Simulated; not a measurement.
# Layer-resolved density of states of eight layers of PbTe(001)

The density of states of eight layers of PbTe(001), projected onto the atoms of each layer (PBEsol, 8 × 8 k-points in the plane). Symbols along the top name the layers, the dashed line is the valence edge. The brightest or darkest 1 % of values share one colour.

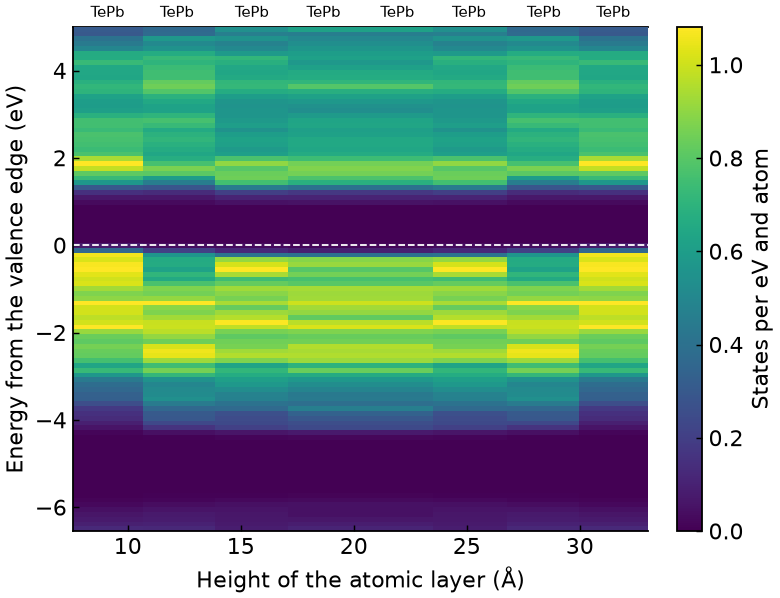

On this mesh of k-points the gap is 0.90 eV, and no layer has states in it. Only some of the empty bands were computed, so the map stops below the last of them and may lack states near its top. Spin–orbit coupling is left out.

Measured cost: 1.7 min on 4 threads of Arm Neoverse V1, shared host (SCF and DOS, PBEsol, TePb, 16 atoms, k-mesh 8×8×1, cutoff 420 eV).
